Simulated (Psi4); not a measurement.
## Stability calculation of MgBrCl

The run: stability calculation of MgBrCl, SMILES [Cl][Mg][Br]. Method and program: HF/6-31G**, RHF (Psi4 1.11).

The geometry comes from this level: PBE0-D4/def2-TZVP.

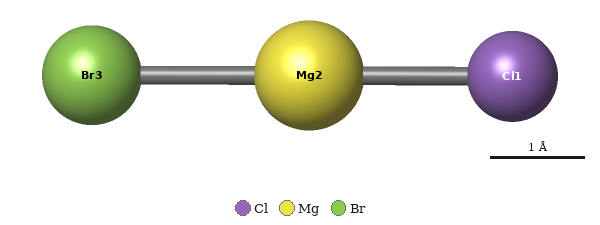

Fig. 1: The structure (ball-and-stick view, seen on its broad side; atoms are numbered from 1 in the order of the input). Sticks mark near contacts.

**Input (calc.py)**
```python
import psi4

psi4.set_memory('1600 MB')
psi4.set_num_threads(1)
psi4.core.set_output_file('output.dat', False)

with open('brclmg.xyz') as f:
    atoms = ''.join(f.readlines()[2:])
m = psi4.geometry('0 1\n' + atoms + '')

psi4.set_options({
    'stability_analysis': 'check',
    'scf_type': 'pk',
})

result = psi4.energy('hf/6-31G**')
print(f'total energy {result:.8f} hartree = {result * 27.211386:.5f} eV')
```

**File brclmg.xyz**
```
3
BrClMg
Cl     0.860600     1.907700     0.671400
Mg     0.013600     0.022500     0.010200
Br    -0.885000    -1.995100    -0.694800
```

Hardware: 1 thread of Intel Xeon (Sapphire Rapids), 64 GiB of memory available, shared host.

Command:
```bash
python calc.py
```

**What the program printed**
```
=> Loading Basis Set <=

    Name: 6-31G**
    Role: ORBITAL
    Keyword: BASIS

         ---------------------------------------------------------
                                   SCF
                              RHF Reference
                        1 Threads,   1525 MiB Core
         ---------------------------------------------------------

  ==> Geometry <==

    Molecular point group: cs
    Full point group: Cs

    Geometry (in Angstrom), charge = 0, multiplicity = 1:

       Center              X                  Y                   Z               Mass
    ------------   -----------------  -----------------  -----------------  -----------------
         CL           1.371828323647     2.607834174810     0.000000000000    34.968852682000
         MG           0.358864308441     0.688855961308     0.000000000000    23.985041697000
         BR          -0.716926378289    -1.364894539203     0.000000000000    78.918337600000

  Running in cs symmetry.

  Rotational constants: A =  69738.66032  B =      0.03334  C =      0.03334 [cm^-1]
  Rotational constants: A = 2090712439.42064  B =    999.41036  C =    999.40988 [MHz]
  Nuclear repulsion =  215.762851439816188

  Charge       = 0
  Multiplicity = 1
  Electrons    = 64
  Nalpha       = 32
  Nbeta        = 32

  ==> Algorithm <==

  SCF Algorithm Type is PK.
  DIIS enabled.
  MOM disabled.
  Fractional occupation disabled.
  Guess Type is SAD.
  Energy threshold   = 1.00e-06
  Density threshold  = 1.00e-06
  Integral threshold = 1.00e-12

  ==> Primary Basis <==

  Basis Set: 6-31G**
    Blend: 6-31G**
    Number of shells: 28
    Number of basis functions: 73
    Number of Cartesian functions: 73
    Spherical Harmonics?: false
    Max angular momentum: 2

  ==> Integral Setup <==

  Using in-core PK algorithm.
   Calculation information:
      Number of atoms:                   3
      Number of AO shells:              28
      Number of primitives:             97
      Number of atomic orbitals:        73
      Number of basis functions:        73

      Integral cutoff                 1.00e-12
      Number of threads:                 1

  Performing in-core PK
  Using 7298102 doubles for integral storage.
  We computed 63044 shell quartets total.
  Whereas there are 82621 unique shell quartets.

  ==> DiskJK: Disk-Based J/K Matrices <==

    J tasked:                  Yes
    K tasked:                  Yes
    wK tasked:                  No
    Memory [MiB]:             1144
    Schwarz Cutoff:          1E-12

  Minimum eigenvalue in the overlap matrix is 7.2155943678E-04.
  Reciprocal condition number of the overlap matrix is 1.2463572846E-04.
    Using symmetric orthogonalization.

  ==> Pre-Iterations <==

  SCF Guess: Superposition of Atomic Densities via on-the-fly atomic UHF (no occupation information).

   -------------------------
    Irrep   Nso     Nmo
   -------------------------
     A'        53      53
     A"        20      20
   -------------------------
    Total      73      73
   -------------------------

  ==> Iterations <==

                        Total Energy        Delta E     RMS |[F,P]|

   @RHF iter SAD: -3229.02604175817214   -3.22903e+03   0.00000e+00
   @RHF iter   1: -3231.08374431291440   -2.05770e+00   2.30706e-02 DIIS/ADIIS
   @RHF iter   2: -3231.28081339420714   -1.97069e-01   1.35120e-02 DIIS/ADIIS
   @RHF iter   3: -3231.35419298444731   -7.33796e-02   8.99297e-04 DIIS/ADIIS
   @RHF iter   4: -3231.35454889293942   -3.55908e-04   7.83447e-05 DIIS
   @RHF iter   5: -3231.35456725425774   -1.83613e-05   2.30196e-05 DIIS
   @RHF iter   6: -3231.35457010433856   -2.85008e-06   6.47213e-06 DIIS
   @RHF iter   7: -3231.35457033504963   -2.30711e-07   1.15840e-06 DIIS
   @RHF iter   8: -3231.35457034149931   -6.44968e-09   2.79113e-07 DIIS
  Energy and wave function converged.

    SO Integrals not on disk. Computing...done.
	Presorting SO-basis two-electron integrals.
	Sorting File: SO Ints (nn|nn) nbuckets = 1
	Constructing frozen core operators
	Starting first half-transformation.
	Sorting half-transformed integrals.
	First half integral transformation complete.
	Starting second half-transformation.
	Two-electron integral transformation complete.
	Starting first half-transformation.
	Sorting half-transformed integrals.
	First half integral transformation complete.
	Starting second half-transformation.
	Two-electron integral transformation complete.
    Lowest singlet (RHF->RHF) stability eigenvalues:
     App 0.246902        Ap 0.246902       App 0.275803        Ap 0.275803
      Ap 0.281010       App 0.292176        Ap 0.292176       App 0.312759
      Ap 0.314408       App 0.317942

    Lowest triplet (RHF->UHF) stability eigenvalues:
      Ap 0.206521       App 0.206685        Ap 0.206769        Ap 0.230828
     App 0.230832        Ap 0.234219        Ap 0.258742       App 0.265067
     App 0.290910       App 0.303387

  ==> Post-Iterations <==

    Orbital Energies [Eh]
    ---------------------

    Doubly Occupied:

       1Ap  -490.013871     2Ap  -104.792179     3Ap   -65.176927
       4Ap   -58.537618     1App  -58.537210     5Ap   -58.537210
       6Ap   -49.102654     7Ap   -10.526885     8Ap    -9.833777
       9Ap    -7.995251     2App   -7.993789    10Ap    -7.993789
      11Ap    -7.443384     3App   -7.440127    12Ap    -7.440127
      13Ap    -3.848488    14Ap    -3.162232     4App   -3.160977
      15Ap    -3.160977    16Ap    -3.157894     5App   -3.157894
       6App   -2.368986    17Ap    -2.368986    18Ap    -2.368564
      19Ap    -1.051603    20Ap    -0.983497    21Ap    -0.501070
      22Ap    -0.459173     7App   -0.452079    23Ap    -0.452079
       8App   -0.418787    24Ap    -0.418786

    Virtual:

      25Ap     0.021587     9App    0.060604    26Ap     0.060605
      27Ap     0.128074    28Ap     0.204339    10App    0.233625
      29Ap     0.233627    30Ap     0.366458    11App    0.366683
      31Ap     0.366683    32Ap     0.402371    12App    0.402373
      33Ap     0.449523    34Ap     0.474025    13App    0.518456
      35Ap     0.518456    36Ap     0.602223    14App    0.702255
      37Ap     0.702255    38Ap     0.777270    39Ap     0.840204
      15App    0.840204    40Ap     0.843924    16App    0.948049
      41Ap     0.948050    42Ap     1.065246    43Ap     1.176949
      17App    1.176949    44Ap     1.280932    18App    1.280952
      45Ap     1.302416    46Ap     1.590021    47Ap     2.160504
      48Ap     4.726858    49Ap     5.327701    19App    5.327701
      20App    5.383008    50Ap     5.383009    51Ap     5.561255
      52Ap     6.853152    53Ap    92.483184

    Final Occupation by Irrep:
             Ap   App
    DOCC [    24,    8 ]
    NA   [    24,    8 ]
    NB   [    24,    8 ]

  @RHF Final Energy: -3231.35457034149931

   => Energetics <=

    Nuclear Repulsion Energy =            215.7628514398161883
    One-Electron Energy =               -4928.5211596684075630
    Two-Electron Energy =                1481.4037378870916655
    Total Energy =                      -3231.3545703414993113

Computation Completed

Properties will be evaluated at   0.000000,   0.000000,   0.000000 [a0]

Properties computed using the SCF density matrix

 Multipole Moments:

 ------------------------------------------------------------------------------------
     Multipole            Electronic (a.u.)      Nuclear  (a.u.)        Total (a.u.)
 ------------------------------------------------------------------------------------

 L = 1.  Multiply by 2.5417464519 to convert [e a0] to [Debye]
 Dipole X            :         -4.8223076            4.7905124           -0.0317953
 Dipole Y            :         -9.1686043            9.1238692           -0.0447351
 Dipole Z            :          0.0000000            0.0000000            0.0000000
 Magnitude           :                                                    0.0548832

 ------------------------------------------------------------------------------------

	total time  =          3 seconds =       0.05 minutes
```

**Standard output**
```
total energy -3231.35457034 hartree = -87929.63652 eV
```

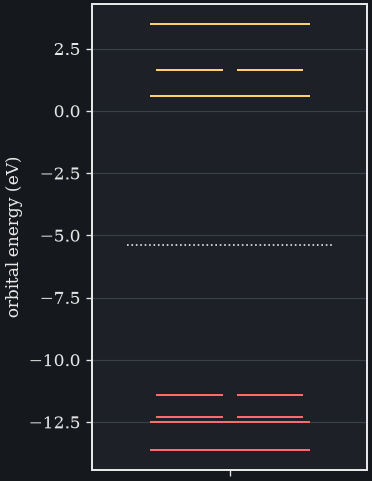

Fig. 2: Orbital energies near the frontier; the dotted line parts filled from empty levels, and levels within 0.02 eV of each other stand side by side. Highest filled −11.40 eV, lowest empty 0.59 eV, 11.99 eV apart.

**Results in brief**

- outcome: converged
- total energy: −3231.354570 hartree
- basis functions: 73
- HOMO: −11.40 eV
- LUMO: 0.59 eV
- dipole moment: 0.14 D
- wall time: 5.1 s
- peak memory: 0.31 GiB
